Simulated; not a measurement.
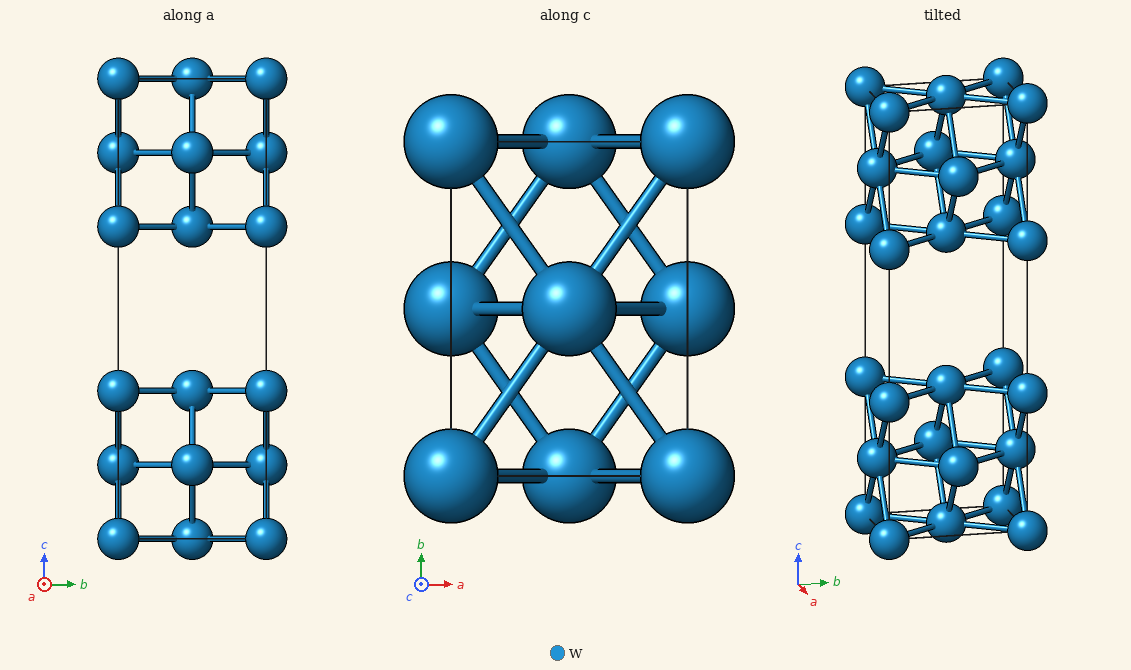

This ball-and-stick model is shown along the a axis, along the c axis and slightly off an axis. The conventional unit cell is outlined; an atom on or near a face, edge or corner is repeated at each equivalent position.

The lattice constants are a = 3.184 Å, b = 4.502 Å, c = 14.004 Å, α = 90.00°, β = 90.00°, γ = 90.00°.

Sticks mark W–W up to 3.09 Å (cut-off distances).

### What is the cell content?

10 (tungsten), counting shared atoms by their share.

### Name the space group.

Cmmm (No. 65), with W on 4k, W on 4l and W on 2a.

### What extended units do the bonds make?

The contacts within bonding distance build W layers parallel to (001).

The structure comes from the standard structure of this element; a slab was cut from it. Earlier steps of the study may have refined or changed the cell and positions. It went into a calculation with the program.

At this level of theory the cell isn't at rest (forces up to 0.7 eV/Å), so its distances can differ from those at equilibrium, the more so the softer the solid.

Timing: a run of the PBE single point behind this (5 atoms in its input) needed 5.6 s of wall time on 2 threads of Arm Neoverse V1, with a peak memory of 0.44 GiB. The host was shared, so the time is rough. The program was a development build.
